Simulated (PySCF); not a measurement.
**C3H6S: NMR shielding calculation**

The run: NMR shielding calculation of C3H6S. Method and program: GIAO KT2/pcSseg-1 NMR shielding, non-relativistic, gas phase (PySCF 2.14.0).

The geometry comes from this level: GFN2-xTB, MD frame at 10458 fs, 500 K. Figures and captions count atoms from 1; the log counts them from 0 in places.

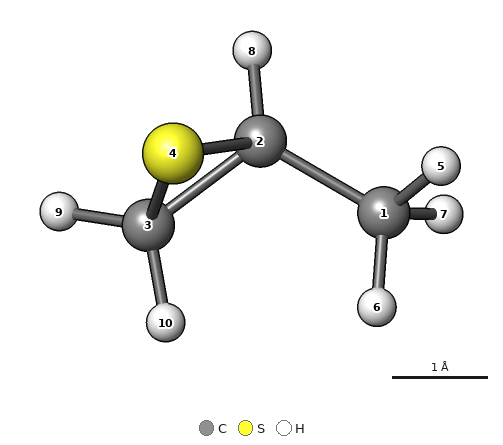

**Figure 1.** The structure (ball-and-stick view, seen at a tilt; atoms are numbered from 1 in the order of the input). Bond lengths as drawn: C–C 1.48 to 1.51 Å, C–H 1.04 to 1.11 Å and C–S 1.80 Å.

**Input file**
```
{"job": {"kind": "nmr", "xc": "KT2", "basis": "pcSseg-1", "pop": false}, "charge": 0, "multiplicity": 1}
C      4.953278     5.485167    -1.746538
C      4.371516     6.823004    -2.122699
C      2.923221     6.920785    -1.847239
S      3.959225     7.760594    -0.643293
H      5.880796     5.660159    -1.272434
H      4.400738     4.928220    -1.030299
H      5.229826     4.833633    -2.506375
H      4.739249     7.406971    -2.967641
H      2.147930     7.456066    -2.428142
H      2.480424     6.096147    -1.386209
```

The first line tells a small driver script what to run in PySCF; the rest is the geometry in Å.

Hardware: 1 CPU thread, shared host.

Launch command:
```bash
OMP_NUM_THREADS=1 python <driver script> task.json out
```

**Log**
```
coarse grid: 8608 points
cycle   1  E = -521.1739944689  dE =  4.237e-01  |g| = 4.000e-01  |ddm| = 2.847e+00
cycle   2  E = -521.1447021348  dE =  2.929e-02  |g| = 5.225e-01  |ddm| = 8.950e-01
cycle   3  E = -521.2158248538  dE = -7.112e-02  |g| = 8.393e-02  |ddm| = 5.260e-01
cycle   4  E = -521.2174623983  dE = -1.638e-03  |g| = 3.417e-02  |ddm| = 1.456e-01
cycle   5  E = -521.2177950872  dE = -3.327e-04  |g| = 4.404e-03  |ddm| = 4.034e-02
cycle   6  E = -521.2177996932  dE = -4.606e-06  |g| = 1.395e-03  |ddm| = 8.227e-03
final grid: 77608 points
cycle   7  E = -521.2480851246  dE = -1.056e-04  |g| = 1.738e-02  |ddm| = 3.620e-02
cycle   8  E = -521.2478345567  dE =  2.506e-04  |g| = 3.384e-02  |ddm| = 4.976e-02
cycle   9  E = -521.2481476696  dE = -3.131e-04  |g| = 3.250e-03  |ddm| = 4.006e-02
cycle  10  E = -521.2481509048  dE = -3.235e-06  |g| = 6.149e-04  |ddm| = 4.993e-03
cycle  11  E = -521.2481509970  dE = -9.213e-08  |g| = 1.238e-04  |ddm| = 5.699e-04
cycle  12  E = -521.2481510008  dE = -3.797e-09  |g| = 4.315e-05  |ddm| = 1.860e-04
cycle  13  E = -521.2481510012  dE = -4.370e-10  |g| = 1.589e-05  |ddm| = 5.493e-05
```

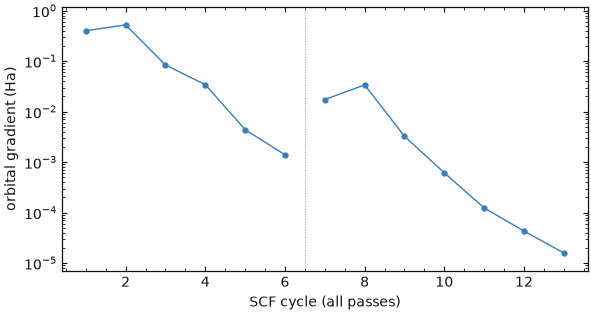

**Figure 2.** Convergence of the self-consistent field: orbital gradient against the SCF cycle. The dotted line marks the change from a coarse to the final integration grid. The first 6 cycles use a coarse grid, the final grid takes over at cycle 7, and the field converges after 13 cycles in all.

```
converged SCF energy = -521.2481510012

GIAO shielding tensors (ppm)
atom      isotropic    diamagn.    paramagn.     s11        s22        s33       span
  0 C      164.890     243.587     -78.697    134.478    160.132    200.059     65.581
  1 C      158.675     272.168    -113.493    126.022    162.430    187.574     61.552
  2 C      152.305     250.475     -98.170    121.241    147.943    187.730     66.489
  3 S      706.495    1053.693    -347.198    276.144    734.215   1109.125    832.981
  4 H       30.735      25.688       5.046     25.454     28.591     38.159     12.704
  5 H       32.164      32.084       0.081     27.585     30.025     38.883     11.298
  6 H       31.274      33.347      -2.074     26.459     27.397     39.965     13.506
  7 H       28.693      26.850       1.843     21.953     25.923     38.202     16.249
  8 H       28.501      24.909       3.592     23.355     24.495     37.653     14.298
  9 H       30.645      34.457      -3.812     24.322     28.351     39.261     14.939
```

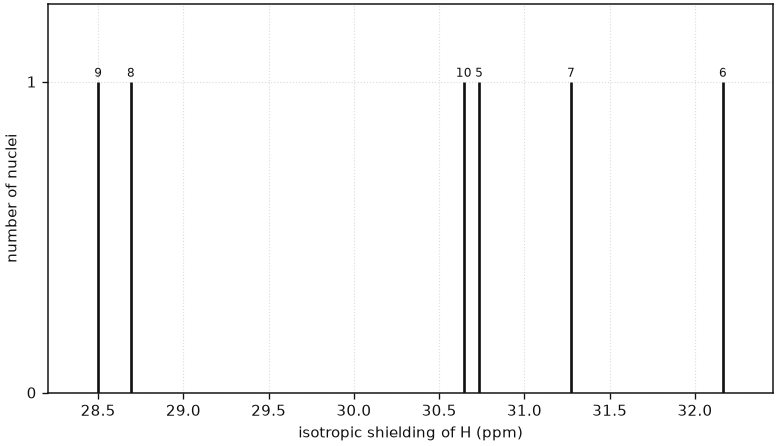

**Figure 3.** Isotropic shieldings of the hydrogen nuclei in this fixed geometry, labelled by atom number; shielding grows to the right, so chemical shift grows to the left. The least shielded is H9 (28.5 ppm), the most shielded H6 (32.2 ppm).

**Key numbers**

| quantity | value |
| --- | --- |
| outcome | converged |
| total energy | −521.248151 hartree |
| HOMO | −5.26 eV |
| LUMO | −0.57 eV |
| dipole moment | 1.96 D |
| isotropic shielding, C | 152.3 to 164.9 ppm |
| isotropic shielding, S | 706.5 ppm |
| isotropic shielding, H | 28.5 to 32.2 ppm |
| wall time | 8.1 s |
| peak memory | 0.43 GiB |

Hardware: one thread of Intel Xeon at 2.8 GHz. The machine was shared with other jobs.
